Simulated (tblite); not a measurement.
# Energy and gradient calculation of CH5GaOS

The run: energy and gradient calculation of CH5GaOS, SMILES C[O][GaH][SH]. Method and program: GFN1-xTB, R-SCC (tblite 0.8.0).

The geometry comes from this level: PBE0-D4/def2-TZVP.

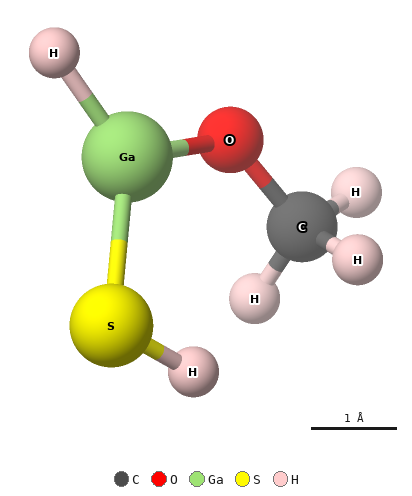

The structure as given in the input (ball-and-stick view, seen at a tilt). Sticks mark near contacts. Bond lengths as drawn: C–H 1.09 to 1.10 Å, C–O 1.40 Å, Ga–H 1.55 Å, Ga–O 1.78 Å, Ga–S 2.20 Å and H–S 1.34 Å.

Input file (xtb_job.py)
```python
# GFN1-xTB energy and gradient with ASE
import json
import numpy as np
from ase import Atoms
from ase.units import Bohr
from tblite.ase import TBLite
from ase.units import Debye

atoms = Atoms(["C", "O", "Ga", "S", "H", "H", "H", "H", "H"], positions=Bohr * np.array([
    [0.601500, 2.467226, -0.075400],
    [-1.657290, 1.178244, -0.583736],
    [-2.028999, -2.157878, -0.355646],
    [1.277833, -4.398716, 0.795008],
    [2.143705, 1.888025, -1.336981],
    [0.283081, 4.489044, -0.363772],
    [1.239093, 2.204743, 1.881600],
    [-4.646081, -3.302296, -0.978878],
    [2.786968, -2.368394, 1.017806],
]))
start = atoms.get_positions()

atoms.calc = TBLite(method="GFN1-xTB", accuracy=0.1, verbosity=0)
print(f"E: {atoms.get_potential_energy():.6f} eV")
print(f"Dipole: {np.linalg.norm(atoms.get_dipole_moment()) / Debye:.4f} D")
for a, q in zip(atoms, atoms.get_charges()):
    print(f"{a.symbol}{a.index + 1} {q:+.4f}")
print("Forces (eV/angstrom):")
for a, F in zip(atoms, atoms.get_forces()):
    print(f"{a.symbol:<2} {F[0]:11.6f} {F[1]:11.6f} {F[2]:11.6f}")
json.dump(dict(energy=atoms.get_potential_energy(), forces=atoms.get_forces().tolist(), dipole=atoms.get_dipole_moment().tolist(), charges=atoms.get_charges().tolist(),
               symbols=atoms.get_chemical_symbols(), start=start.tolist(), final=atoms.positions.tolist()), open("results.json", "w"))
```

Run as:
```bash
python xtb_job.py
```

Output
```
E: -397.037723 eV
Dipole: 1.5267 D
C1 +0.1883
O2 -0.5230
Ga3 +0.4634
S4 -0.2191
H5 +0.0040
H6 +0.0184
H7 +0.0039
H8 -0.0798
H9 +0.1439
Forces (eV/angstrom):
C     0.160460    0.524599   -0.008155
O    -0.151594   -0.360752   -0.005618
Ga   -0.469109   -0.760891   -0.058210
S     0.197012    0.530676    0.003351
H     0.111879   -0.012367   -0.033994
H     0.030870    0.184823   -0.009644
H     0.077286   -0.000771    0.089152
H     0.271820    0.314772    0.045795
H    -0.228624   -0.420088   -0.022677
```

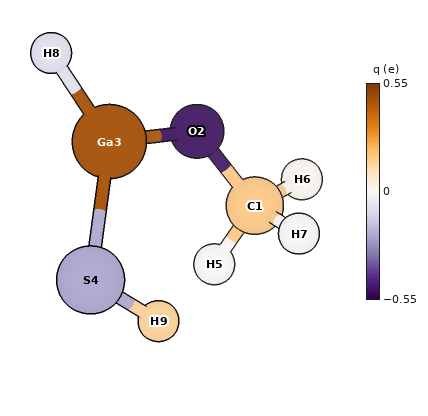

Mulliken charges, as the colour of each atom (ball-and-stick view, seen at a tilt; atoms are numbered from 1 in the order of the input). By element: C +0.19, O −0.52, Ga +0.46, S −0.22 and H −0.08 to +0.14 e.

Key numbers

```csv
quantity,value
outcome,converged
total energy,−14.590867 hartree
largest force,0.896 eV/Å
dipole moment,1.53 D
hardware,"1 thread of Intel Xeon @ 2.70GHz, 189 GiB of memory available, shared host"
peak memory,0.067 GiB
```

Timing: the tblite run behind this (9 atoms in its input) needed 0.21 s of wall time on one thread of Intel Xeon at 2.7 GHz. The machine was shared with other jobs, which can slow a run.
